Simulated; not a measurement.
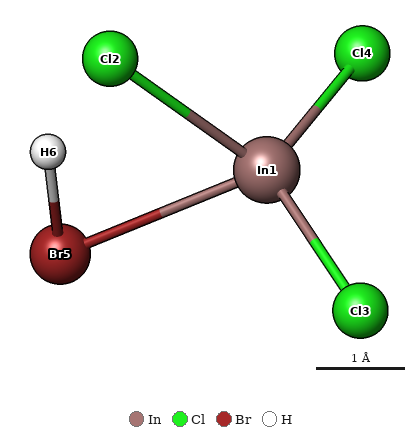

Figure 1. The input geometry (ball-and-stick view, seen at a tilt; atoms are numbered from 1 in the order of the input). Sticks mark near contacts.

**Run report: InHBrCl$_{3}$, molecular dynamics (part 1 of 5)**

The run: molecular dynamics of InHBrCl$_{3}$. Method and program: RKS B3LYP-D4/def2-SVP.

It belongs to a series of runs on one base structure; here: dynamics from the highest image of the converged band. Figures and captions count atoms from 1; the log counts them from 0 in places.

## Output
```
Engine: dft, aarch64-unknown-linux-gnu
Functional definition: B3LYP
  parameter a0 = 0.2
  parameter ax = 0.72
  parameter ac = 0.81
  exchange = (1 - a0 - ax)*slater_x + ax*b88_x + a0*exact_x
  correlation = (1 - ac)*vwn_rpa_c + ac*lyp_c
1253 factors; integrals over basis functions are off by at most 2.3e-4 eV
mean field evaluation 1: about -112790.3541 eV, gradient 2.4e1 eV
mean field evaluation 2: about -112788.5993 eV, gradient 3.5e1 eV
mean field evaluation 4: about -112791.9508 eV, gradient 6.4e-1 eV
mean field evaluation 8: about -112791.9723 eV, gradient 7.1e-2 eV
mean field evaluation 16: about -112791.9723 eV, gradient 2.1e-5 eV
mean field -112791.97232065 eV, -4145.0285296391 hartree, gradient 2.1e-5 eV, S^2 0.000000; 0 other end points of the search recorded, 0 dependent functions left out
the calculation of the forces begins
reference -112791.97259997 eV, -4145.0285399040 hartree; 54, 54 occupied and 63, 63 virtual orbitals, 1253 factors
md step     0: t =     0.00 fs  T =   100.0 K  F+E_penalty+E_count = -112792.37304564 eV  E_kin = 0.051704 eV  conserved = -112792.32134164 eV  (26 SCF iters)
these checks for a lower state are left out or cut short: starts, cluster_reference, orbital_swaps, neighbouring_geometries, increment
1253 factors; integrals over basis functions are off by at most 2.4e-4 eV
mean field -112791.97190026 eV, -4145.0285141899 hartree, gradient 9.8e-6 eV, S^2 0.000000; 0 other end points of the search recorded, 0 dependent functions left out
the calculation of the forces begins
reference -112791.97217957 eV, -4145.0285244545 hartree; 54, 54 occupied and 63, 63 virtual orbitals, 1253 factors
md step     1: t =     0.50 fs  T =    99.4 K  F+E_penalty+E_count = -112792.37274387 eV  E_kin = 0.051402 eV  conserved = -112792.32134181 eV  (24 SCF iters)
[... from here on the SCF iterations and repeated set-up lines of each step are left out, up to the last step ...]
md step     2: t =     1.00 fs  T =    98.6 K  F+E_penalty+E_count = -112792.37231543 eV  E_kin = 0.050974 eV  conserved = -112792.32134187 eV  (25 SCF iters)
md step     3: t =     1.50 fs  T =    97.5 K  F+E_penalty+E_count = -112792.37176032 eV  E_kin = 0.050419 eV  conserved = -112792.32134179 eV  (25 SCF iters)
md step     4: t =     2.00 fs  T =    96.2 K  F+E_penalty+E_count = -112792.37108027 eV  E_kin = 0.049739 eV  conserved = -112792.32134139 eV  (25 SCF iters)
md step     5: t =     2.50 fs  T =    94.7 K  F+E_penalty+E_count = -112792.37027932 eV  E_kin = 0.048938 eV  conserved = -112792.32134113 eV  (26 SCF iters)
md step     6: t =     3.00 fs  T =    92.9 K  F+E_penalty+E_count = -112792.36936219 eV  E_kin = 0.048021 eV  conserved = -112792.32134081 eV  (24 SCF iters)
md step     7: t =     3.50 fs  T =    90.9 K  F+E_penalty+E_count = -112792.36833493 eV  E_kin = 0.046994 eV  conserved = -112792.32134047 eV  (24 SCF iters)
md step     8: t =     4.00 fs  T =    88.7 K  F+E_penalty+E_count = -112792.36720427 eV  E_kin = 0.045864 eV  conserved = -112792.32133998 eV  (24 SCF iters)
md step     9: t =     4.50 fs  T =    86.3 K  F+E_penalty+E_count = -112792.36597799 eV  E_kin = 0.044638 eV  conserved = -112792.32133957 eV  (24 SCF iters)
md step    10: t =     5.00 fs  T =    83.8 K  F+E_penalty+E_count = -112792.36466433 eV  E_kin = 0.043325 eV  conserved = -112792.32133937 eV  (24 SCF iters)
md step    11: t =     5.50 fs  T =    81.1 K  F+E_penalty+E_count = -112792.36327143 eV  E_kin = 0.041933 eV  conserved = -112792.32133887 eV  (24 SCF iters)
md step    12: t =     6.00 fs  T =    78.3 K  F+E_penalty+E_count = -112792.36180866 eV  E_kin = 0.040470 eV  conserved = -112792.32133835 eV  (24 SCF iters)
md step    13: t =     6.50 fs  T =    75.3 K  F+E_penalty+E_count = -112792.36028539 eV  E_kin = 0.038948 eV  conserved = -112792.32133742 eV  (24 SCF iters)
md step    14: t =     7.00 fs  T =    72.3 K  F+E_penalty+E_count = -112792.35871280 eV  E_kin = 0.037376 eV  conserved = -112792.32133679 eV  (24 SCF iters)
md step    15: t =     7.50 fs  T =    69.2 K  F+E_penalty+E_count = -112792.35710190 eV  E_kin = 0.035766 eV  conserved = -112792.32133601 eV  (24 SCF iters)
md step    16: t =     8.00 fs  T =    66.0 K  F+E_penalty+E_count = -112792.35546535 eV  E_kin = 0.034130 eV  conserved = -112792.32133522 eV  (24 SCF iters)
md step    17: t =     8.50 fs  T =    62.8 K  F+E_penalty+E_count = -112792.35381687 eV  E_kin = 0.032483 eV  conserved = -112792.32133435 eV  (24 SCF iters)
md step    18: t =     9.00 fs  T =    59.6 K  F+E_penalty+E_count = -112792.35217143 eV  E_kin = 0.030838 eV  conserved = -112792.32133324 eV  (24 SCF iters)
md step    19: t =     9.50 fs  T =    56.5 K  F+E_penalty+E_count = -112792.35054567 eV  E_kin = 0.029213 eV  conserved = -112792.32133220 eV  (24 SCF iters)
md step    20: t =    10.00 fs  T =    53.4 K  F+E_penalty+E_count = -112792.34895692 eV  E_kin = 0.027626 eV  conserved = -112792.32133111 eV  (24 SCF iters)
md step    21: t =    10.50 fs  T =    50.5 K  F+E_penalty+E_count = -112792.34742329 eV  E_kin = 0.026093 eV  conserved = -112792.32132999 eV  (27 SCF iters)
md step    22: t =    11.00 fs  T =    47.6 K  F+E_penalty+E_count = -112792.34596254 eV  E_kin = 0.024634 eV  conserved = -112792.32132838 eV  (23 SCF iters)
md step    23: t =    11.50 fs  T =    45.0 K  F+E_penalty+E_count = -112792.34459348 eV  E_kin = 0.023266 eV  conserved = -112792.32132738 eV  (24 SCF iters)
md step    24: t =    12.00 fs  T =    42.6 K  F+E_penalty+E_count = -112792.34333198 eV  E_kin = 0.022005 eV  conserved = -112792.32132649 eV  (22 SCF iters)
md step    25: t =    12.50 fs  T =    40.4 K  F+E_penalty+E_count = -112792.34219239 eV  E_kin = 0.020867 eV  conserved = -112792.32132575 eV  (23 SCF iters)
md step    26: t =    13.00 fs  T =    38.4 K  F+E_penalty+E_count = -112792.34118608 eV  E_kin = 0.019861 eV  conserved = -112792.32132504 eV  (23 SCF iters)
md step    27: t =    13.50 fs  T =    36.7 K  F+E_penalty+E_count = -112792.34032166 eV  E_kin = 0.018997 eV  conserved = -112792.32132474 eV  (24 SCF iters)
md step    28: t =    14.00 fs  T =    35.4 K  F+E_penalty+E_count = -112792.33960359 eV  E_kin = 0.018279 eV  conserved = -112792.32132471 eV  (21 SCF iters)
md step    29: t =    14.50 fs  T =    34.2 K  F+E_penalty+E_count = -112792.33903295 eV  E_kin = 0.017708 eV  conserved = -112792.32132490 eV  (21 SCF iters)
md step    30: t =    15.00 fs  T =    33.4 K  F+E_penalty+E_count = -112792.33860755 eV  E_kin = 0.017282 eV  conserved = -112792.32132525 eV  (21 SCF iters)
md step    31: t =    15.50 fs  T =    32.9 K  F+E_penalty+E_count = -112792.33832256 eV  E_kin = 0.016997 eV  conserved = -112792.32132570 eV  (21 SCF iters)
md step    32: t =    16.00 fs  T =    32.6 K  F+E_penalty+E_count = -112792.33817124 eV  E_kin = 0.016845 eV  conserved = -112792.32132614 eV  (20 SCF iters)
md step    33: t =    16.50 fs  T =    32.5 K  F+E_penalty+E_count = -112792.33814607 eV  E_kin = 0.016819 eV  conserved = -112792.32132665 eV  (20 SCF iters)
md step    34: t =    17.00 fs  T =    32.7 K  F+E_penalty+E_count = -112792.33823932 eV  E_kin = 0.016912 eV  conserved = -112792.32132711 eV  (20 SCF iters)
md step    35: t =    17.50 fs  T =    33.1 K  F+E_penalty+E_count = -112792.33844400 eV  E_kin = 0.017117 eV  conserved = -112792.32132740 eV  (21 SCF iters)
md step    36: t =    18.00 fs  T =    33.7 K  F+E_penalty+E_count = -112792.33875476 eV  E_kin = 0.017427 eV  conserved = -112792.32132767 eV  (21 SCF iters)
md step    37: t =    18.50 fs  T =    34.5 K  F+E_penalty+E_count = -112792.33916767 eV  E_kin = 0.017840 eV  conserved = -112792.32132784 eV  (21 SCF iters)
md step    38: t =    19.00 fs  T =    35.5 K  F+E_penalty+E_count = -112792.33968066 eV  E_kin = 0.018353 eV  conserved = -112792.32132789 eV  (24 SCF iters)
md step    39: t =    19.50 fs  T =    36.7 K  F+E_penalty+E_count = -112792.34029320 eV  E_kin = 0.018965 eV  conserved = -112792.32132786 eV  (24 SCF iters)
md step    40: t =    20.00 fs  T =    38.1 K  F+E_penalty+E_count = -112792.34100584 eV  E_kin = 0.019678 eV  conserved = -112792.32132778 eV  (24 SCF iters)
md step    41: t =    20.50 fs  T =    39.6 K  F+E_penalty+E_count = -112792.34181983 eV  E_kin = 0.020492 eV  conserved = -112792.32132796 eV  (24 SCF iters)
md step    42: t =    21.00 fs  T =    41.4 K  F+E_penalty+E_count = -112792.34273545 eV  E_kin = 0.021407 eV  conserved = -112792.32132798 eV  (23 SCF iters)
md step    43: t =    21.50 fs  T =    43.4 K  F+E_penalty+E_count = -112792.34375271 eV  E_kin = 0.022425 eV  conserved = -112792.32132817 eV  (23 SCF iters)
md step    44: t =    22.00 fs  T =    45.5 K  F+E_penalty+E_count = -112792.34486971 eV  E_kin = 0.023541 eV  conserved = -112792.32132864 eV  (23 SCF iters)
md step    45: t =    22.50 fs  T =    47.9 K  F+E_penalty+E_count = -112792.34608189 eV  E_kin = 0.024753 eV  conserved = -112792.32132908 eV  (23 SCF iters)
md step    46: t =    23.00 fs  T =    50.4 K  F+E_penalty+E_count = -112792.34738256 eV  E_kin = 0.026053 eV  conserved = -112792.32132969 eV  (28 SCF iters)
md step    47: t =    23.50 fs  T =    53.1 K  F+E_penalty+E_count = -112792.34876204 eV  E_kin = 0.027432 eV  conserved = -112792.32133048 eV  (23 SCF iters)
md step    48: t =    24.00 fs  T =    55.8 K  F+E_penalty+E_count = -112792.35020784 eV  E_kin = 0.028876 eV  conserved = -112792.32133144 eV  (23 SCF iters)
md step    49: t =    24.50 fs  T =    58.7 K  F+E_penalty+E_count = -112792.35170487 eV  E_kin = 0.030372 eV  conserved = -112792.32133249 eV  (23 SCF iters)
md step    50: t =    25.00 fs  T =    61.7 K  F+E_penalty+E_count = -112792.35323598 eV  E_kin = 0.031902 eV  conserved = -112792.32133368 eV  (23 SCF iters)
md step    51: t =    25.50 fs  T =    64.7 K  F+E_penalty+E_count = -112792.35478233 eV  E_kin = 0.033447 eV  conserved = -112792.32133492 eV  (23 SCF iters)
md step    52: t =    26.00 fs  T =    67.7 K  F+E_penalty+E_count = -112792.35632418 eV  E_kin = 0.034988 eV  conserved = -112792.32133617 eV  (23 SCF iters)
md step    53: t =    26.50 fs  T =    70.6 K  F+E_penalty+E_count = -112792.35784158 eV  E_kin = 0.036504 eV  conserved = -112792.32133739 eV  (23 SCF iters)
md step    54: t =    27.00 fs  T =    73.4 K  F+E_penalty+E_count = -112792.35931508 eV  E_kin = 0.037977 eV  conserved = -112792.32133854 eV  (23 SCF iters)
md step    55: t =    27.50 fs  T =    76.2 K  F+E_penalty+E_count = -112792.36072638 eV  E_kin = 0.039387 eV  conserved = -112792.32133956 eV  (23 SCF iters)
md step    56: t =    28.00 fs  T =    78.8 K  F+E_penalty+E_count = -112792.36205898 eV  E_kin = 0.040719 eV  conserved = -112792.32134045 eV  (23 SCF iters)
md step    57: t =    28.50 fs  T =    81.1 K  F+E_penalty+E_count = -112792.36329864 eV  E_kin = 0.041957 eV  conserved = -112792.32134117 eV  (23 SCF iters)
md step    58: t =    29.00 fs  T =    83.3 K  F+E_penalty+E_count = -112792.36443388 eV  E_kin = 0.043092 eV  conserved = -112792.32134185 eV  (23 SCF iters)
md step    59: t =    29.50 fs  T =    85.3 K  F+E_penalty+E_count = -112792.36545562 eV  E_kin = 0.044113 eV  conserved = -112792.32134221 eV  (23 SCF iters)
md step    60: t =    30.00 fs  T =    87.1 K  F+E_penalty+E_count = -112792.36635811 eV  E_kin = 0.045016 eV  conserved = -112792.32134239 eV  (24 SCF iters)
md step    61: t =    30.50 fs  T =    88.6 K  F+E_penalty+E_count = -112792.36713824 eV  E_kin = 0.045796 eV  conserved = -112792.32134234 eV  (24 SCF iters)
md step    62: t =    31.00 fs  T =    89.8 K  F+E_penalty+E_count = -112792.36779585 eV  E_kin = 0.046454 eV  conserved = -112792.32134223 eV  (24 SCF iters)
md step    63: t =    31.50 fs  T =    90.9 K  F+E_penalty+E_count = -112792.36833293 eV  E_kin = 0.046991 eV  conserved = -112792.32134193 eV  (24 SCF iters)
md step    64: t =    32.00 fs  T =    91.7 K  F+E_penalty+E_count = -112792.36875393 eV  E_kin = 0.047412 eV  conserved = -112792.32134154 eV  (23 SCF iters)
md step    65: t =    32.50 fs  T =    92.3 K  F+E_penalty+E_count = -112792.36906538 eV  E_kin = 0.047724 eV  conserved = -112792.32134136 eV  (24 SCF iters)
md step    66: t =    33.00 fs  T =    92.7 K  F+E_penalty+E_count = -112792.36927454 eV  E_kin = 0.047934 eV  conserved = -112792.32134080 eV  (23 SCF iters)
md step    67: t =    33.50 fs  T =    92.9 K  F+E_penalty+E_count = -112792.36939093 eV  E_kin = 0.048051 eV  conserved = -112792.32134017 eV  (23 SCF iters)
md step    68: t =    34.00 fs  T =    93.0 K  F+E_penalty+E_count = -112792.36942488 eV  E_kin = 0.048085 eV  conserved = -112792.32133948 eV  (22 SCF iters)
md step    69: t =    34.50 fs  T =    92.9 K  F+E_penalty+E_count = -112792.36938765 eV  E_kin = 0.048049 eV  conserved = -112792.32133875 eV  (23 SCF iters)
md step    70: t =    35.00 fs  T =    92.7 K  F+E_penalty+E_count = -112792.36929128 eV  E_kin = 0.047953 eV  conserved = -112792.32133797 eV  (23 SCF iters)
md step    71: t =    35.50 fs  T =    92.5 K  F+E_penalty+E_count = -112792.36914849 eV  E_kin = 0.047811 eV  conserved = -112792.32133716 eV  (27 SCF iters)
md step    72: t =    36.00 fs  T =    92.1 K  F+E_penalty+E_count = -112792.36897262 eV  E_kin = 0.047636 eV  conserved = -112792.32133631 eV  (23 SCF iters)
md step    73: t =    36.50 fs  T =    91.8 K  F+E_penalty+E_count = -112792.36877765 eV  E_kin = 0.047442 eV  conserved = -112792.32133551 eV  (23 SCF iters)
md step    74: t =    37.00 fs  T =    91.4 K  F+E_penalty+E_count = -112792.36857785 eV  E_kin = 0.047243 eV  conserved = -112792.32133460 eV  (23 SCF iters)
md step    75: t =    37.50 fs  T =    91.0 K  F+E_penalty+E_count = -112792.36838820 eV  E_kin = 0.047055 eV  conserved = -112792.32133365 eV  (23 SCF iters)
md step    76: t =    38.00 fs  T =    90.7 K  F+E_penalty+E_count = -112792.36822408 eV  E_kin = 0.046891 eV  conserved = -112792.32133268 eV  (23 SCF iters)
md step    77: t =    38.50 fs  T =    90.5 K  F+E_penalty+E_count = -112792.36810122 eV  E_kin = 0.046770 eV  conserved = -112792.32133169 eV  (23 SCF iters)
md step    78: t =    39.00 fs  T =    90.3 K  F+E_penalty+E_count = -112792.36803564 eV  E_kin = 0.046705 eV  conserved = -112792.32133069 eV  (23 SCF iters)
md step    79: t =    39.50 fs  T =    90.3 K  F+E_penalty+E_count = -112792.36804348 eV  E_kin = 0.046714 eV  conserved = -112792.32132969 eV  (23 SCF iters)
md step    80: t =    40.00 fs  T =    90.5 K  F+E_penalty+E_count = -112792.36814088 eV  E_kin = 0.046812 eV  conserved = -112792.32132870 eV  (23 SCF iters)
md step    81: t =    40.50 fs  T =    90.9 K  F+E_penalty+E_count = -112792.36834369 eV  E_kin = 0.047016 eV  conserved = -112792.32132775 eV  (23 SCF iters)
md step    82: t =    41.00 fs  T =    91.6 K  F+E_penalty+E_count = -112792.36866724 eV  E_kin = 0.047340 eV  conserved = -112792.32132684 eV  (23 SCF iters)
md step    83: t =    41.50 fs  T =    92.4 K  F+E_penalty+E_count = -112792.36912595 eV  E_kin = 0.047800 eV  conserved = -112792.32132602 eV  (23 SCF iters)
md step    84: t =    42.00 fs  T =    93.6 K  F+E_penalty+E_count = -112792.36973292 eV  E_kin = 0.048408 eV  conserved = -112792.32132531 eV  (23 SCF iters)
md step    85: t =    42.50 fs  T =    95.1 K  F+E_penalty+E_count = -112792.37049948 eV  E_kin = 0.049175 eV  conserved = -112792.32132473 eV  (23 SCF iters)
md step    86: t =    43.00 fs  T =    96.9 K  F+E_penalty+E_count = -112792.37143461 eV  E_kin = 0.050110 eV  conserved = -112792.32132435 eV  (23 SCF iters)
md step    87: t =    43.50 fs  T =    99.1 K  F+E_penalty+E_count = -112792.37254429 eV  E_kin = 0.051220 eV  conserved = -112792.32132421 eV  (24 SCF iters)
md step    88: t =    44.00 fs  T =   101.6 K  F+E_penalty+E_count = -112792.37383092 eV  E_kin = 0.052507 eV  conserved = -112792.32132434 eV  (24 SCF iters)
md step    89: t =    44.50 fs  T =   104.4 K  F+E_penalty+E_count = -112792.37529261 eV  E_kin = 0.053968 eV  conserved = -112792.32132479 eV  (24 SCF iters)
md step    90: t =    45.00 fs  T =   107.5 K  F+E_penalty+E_count = -112792.37692254 eV  E_kin = 0.055597 eV  conserved = -112792.32132556 eV  (24 SCF iters)
md step    91: t =    45.50 fs  T =   111.0 K  F+E_penalty+E_count = -112792.37870866 eV  E_kin = 0.057382 eV  conserved = -112792.32132676 eV  (24 SCF iters)
md step    92: t =    46.00 fs  T =   114.7 K  F+E_penalty+E_count = -112792.38063292 eV  E_kin = 0.059305 eV  conserved = -112792.32132815 eV  (24 SCF iters)
md step    93: t =    46.50 fs  T =   118.6 K  F+E_penalty+E_count = -112792.38267204 eV  E_kin = 0.061342 eV  conserved = -112792.32132986 eV  (24 SCF iters)
md step    94: t =    47.00 fs  T =   122.7 K  F+E_penalty+E_count = -112792.38479761 eV  E_kin = 0.063466 eV  conserved = -112792.32133209 eV  (24 SCF iters)
md step    95: t =    47.50 fs  T =   127.0 K  F+E_penalty+E_count = -112792.38697655 eV  E_kin = 0.065642 eV  conserved = -112792.32133450 eV  (27 SCF iters)
md step    96: t =    48.00 fs  T =   131.2 K  F+E_penalty+E_count = -112792.38917344 eV  E_kin = 0.067836 eV  conserved = -112792.32133699 eV  (24 SCF iters)
md step    97: t =    48.50 fs  T =   135.4 K  F+E_penalty+E_count = -112792.39135236 eV  E_kin = 0.070013 eV  conserved = -112792.32133934 eV  (24 SCF iters)
md step    98: t =    49.00 fs  T =   139.5 K  F+E_penalty+E_count = -112792.39347989 eV  E_kin = 0.072138 eV  conserved = -112792.32134151 eV  (24 SCF iters)
md step    99: t =    49.50 fs  T =   143.5 K  F+E_penalty+E_count = -112792.39552758 eV  E_kin = 0.074185 eV  conserved = -112792.32134301 eV  (24 SCF iters)
md step   100: t =    50.00 fs  T =   147.2 K  F+E_penalty+E_count = -112792.39747580 eV  E_kin = 0.076132 eV  conserved = -112792.32134373 eV  (24 SCF iters)
md step   101: t =    50.50 fs  T =   150.8 K  F+E_penalty+E_count = -112792.39931600 eV  E_kin = 0.077972 eV  conserved = -112792.32134372 eV  (24 SCF iters)
md step   102: t =    51.00 fs  T =   154.2 K  F+E_penalty+E_count = -112792.40105188 eV  E_kin = 0.079709 eV  conserved = -112792.32134282 eV  (24 SCF iters)
md step   103: t =    51.50 fs  T =   157.4 K  F+E_penalty+E_count = -112792.40269982 eV  E_kin = 0.081359 eV  conserved = -112792.32134120 eV  (24 SCF iters)
md step   104: t =    52.00 fs  T =   160.4 K  F+E_penalty+E_count = -112792.40428666 eV  E_kin = 0.082948 eV  conserved = -112792.32133914 eV  (24 SCF iters)
md step   105: t =    52.50 fs  T =   163.4 K  F+E_penalty+E_count = -112792.40584561 eV  E_kin = 0.084509 eV  conserved = -112792.32133698 eV  (24 SCF iters)
md step   106: t =    53.00 fs  T =   166.5 K  F+E_penalty+E_count = -112792.40741061 eV  E_kin = 0.086075 eV  conserved = -112792.32133515 eV  (24 SCF iters)
md step   107: t =    53.50 fs  T =   169.6 K  F+E_penalty+E_count = -112792.40900945 eV  E_kin = 0.087676 eV  conserved = -112792.32133380 eV  (24 SCF iters)
md step   108: t =    54.00 fs  T =   172.8 K  F+E_penalty+E_count = -112792.41065850 eV  E_kin = 0.089325 eV  conserved = -112792.32133378 eV  (24 SCF iters)
md step   109: t =    54.50 fs  T =   176.0 K  F+E_penalty+E_count = -112792.41235643 eV  E_kin = 0.091021 eV  conserved = -112792.32133496 eV  (24 SCF iters)
md step   110: t =    55.00 fs  T =   179.4 K  F+E_penalty+E_count = -112792.41408325 eV  E_kin = 0.092746 eV  conserved = -112792.32133725 eV  (24 SCF iters)
md step   111: t =    55.50 fs  T =   182.7 K  F+E_penalty+E_count = -112792.41580163 eV  E_kin = 0.094461 eV  conserved = -112792.32134039 eV  (24 SCF iters)
md step   112: t =    56.00 fs  T =   185.9 K  F+E_penalty+E_count = -112792.41746169 eV  E_kin = 0.096118 eV  conserved = -112792.32134385 eV  (24 SCF iters)
md step   113: t =    56.50 fs  T =   188.9 K  F+E_penalty+E_count = -112792.41900872 eV  E_kin = 0.097662 eV  conserved = -112792.32134709 eV  (24 SCF iters)
md step   114: t =    57.00 fs  T =   191.6 K  F+E_penalty+E_count = -112792.42039208 eV  E_kin = 0.099043 eV  conserved = -112792.32134942 eV  (24 SCF iters)
md step   115: t =    57.50 fs  T =   193.8 K  F+E_penalty+E_count = -112792.42157449 eV  E_kin = 0.100224 eV  conserved = -112792.32135060 eV  (24 SCF iters)
md step   116: t =    58.00 fs  T =   195.7 K  F+E_penalty+E_count = -112792.42253850 eV  E_kin = 0.101188 eV  conserved = -112792.32135025 eV  (24 SCF iters)
md step   117: t =    58.50 fs  T =   197.2 K  F+E_penalty+E_count = -112792.42329125 eV  E_kin = 0.101943 eV  conserved = -112792.32134858 eV  (24 SCF iters)
md step   118: t =    59.00 fs  T =   198.3 K  F+E_penalty+E_count = -112792.42386396 eV  E_kin = 0.102519 eV  conserved = -112792.32134528 eV  (27 SCF iters)
```

The B3LYP-D4/def2-SVP dynamics run behind this (6 atoms in its input) took 8 min on 4 threads of Arm Neoverse V1, with a peak memory of 0.35 GiB. Command: `dft run input.yaml --threads 4 --pin off --max-ram 5120MiB --backend cpu --events-out ev --progress --plain --runs-dir out`. The host was shared with other jobs. The program was a development build.
